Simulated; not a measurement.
## Electronic structure of C2H5AlS (SMILES [CH2]1C[S][AlH]1) in real space

```xyz
9

C    -0.4381    0.4619   -0.5387
C     0.6946   -0.5870   -0.5643
S     1.0683   -1.0933    1.1905
Al   -0.5249    0.3547    1.4081
H    -1.3187    0.1314   -1.0933
H    -0.1236    1.4172   -0.9645
H     1.6167   -0.1959   -0.9943
H     0.4161   -1.4881   -1.1108
H    -1.3018    0.9528    2.6504
```

Geometry: PBE0-D4/def2-TZVP.

Method: RKS PBE0-D4/def2-TZVPP.

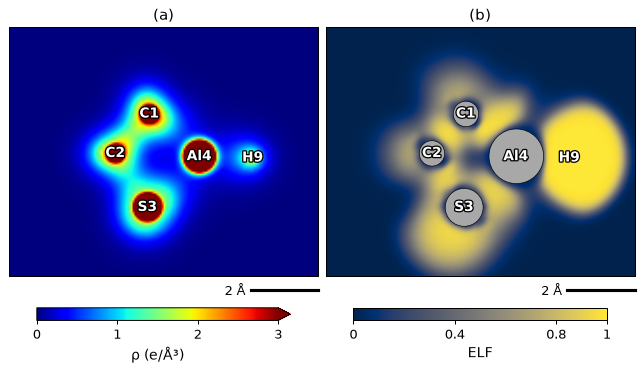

Figure 1. (a) electron density; (b) ELF on the plane of atoms C1, Al4 and S3. Grey discs cover the atomic cores in the ELF map.

> Read the bonding off the picture.

- Atoms in the plane: C, S, Al and H.
- C–C (1.54 Å): ρ is about 1.6 e/Å³ halfway; the ELF peaks at about 0.95 between the atoms: a shared electron pair.
- C–S (1.86 Å): ρ is about 1.1 e/Å³ halfway; the ELF peaks at about 0.90 between the atoms; a covalent bond.
- C–Al (1.95 Å): the density is about 0.71 e/Å³ at the midpoint; the ELF peaks at about 0.95 in the valence shell of C, 0.7 Å from its nucleus, and is about 0.80 at the midpoint.
- Al–S (2.16 Å): ρ at the midpoint is about 0.68 e/Å³; the ELF peaks at about 0.85 in the valence shell of S, 0.9 Å from its nucleus, and is about 0.85 at the midpoint.
- Al–H (1.58 Å): the density is about 0.57 e/Å³ at the midpoint; the ELF climbs to about 1 towards the hydrogen.
- The ELF also peaks beside S3, away from the bonds: lone-pair regions.

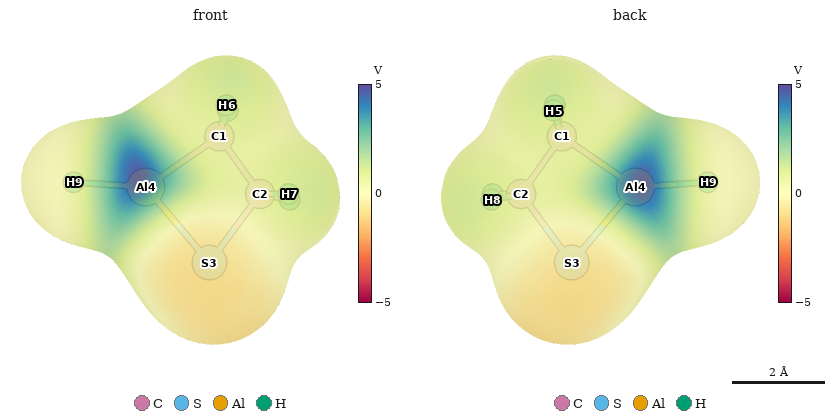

Figure 2. The molecular electrostatic potential painted on the density surface at 0.004 e/bohr³, seen from the front and from behind; red is negative and blue positive.

> Which sites attract a positive test charge, and which a negative one?

A positive charge is drawn to the negative regions and a negative charge to the positive ones. The most negative region (about −1.0 V) lies over S3, the most positive (about +4.6 V) over Al4.

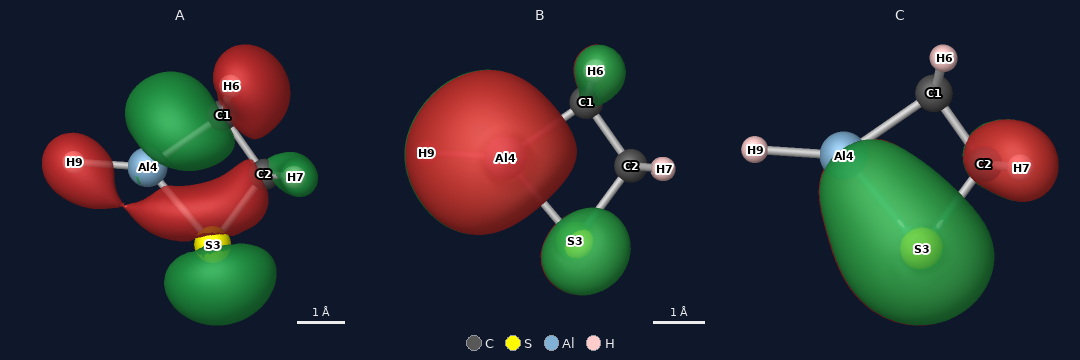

Figure 3. Three frontier orbitals at ±0.08 Å⁻³ᐟ² (green and red are the two phases), in no order.

> Order the three orbitals by energy and name them.

A is the HOMO−1 (−7.45 eV). By Hirshfeld shares it lies mainly on C1 (about 35 %), S3 (about 30 %), Al4 (about 15 %) and C2 (about 5 %). C is the HOMO (−6.97 eV). It lies mainly on S3 (about 75 %) and C2 (about 5 %); largely a lone pair of S3. B is the LUMO (−1.01 eV). It lies mainly on Al4 (about 70 %), S3 (about 15 %) and H9 (about 5 %).

> What is the HOMO–LUMO gap?

5.96 eV between the orbital energies.

Time and hardware: the PBE0-D4/def2-TZVPP single point behind this (9 atoms in its input) took 4.2 s of wall time on 2 threads of AMD EPYC 7R13. The command was `dft run in.yaml --threads 2 --pin off --events-out ev --progress --plain --max-ram 4352MiB`. The host was shared, and the program was a development build.
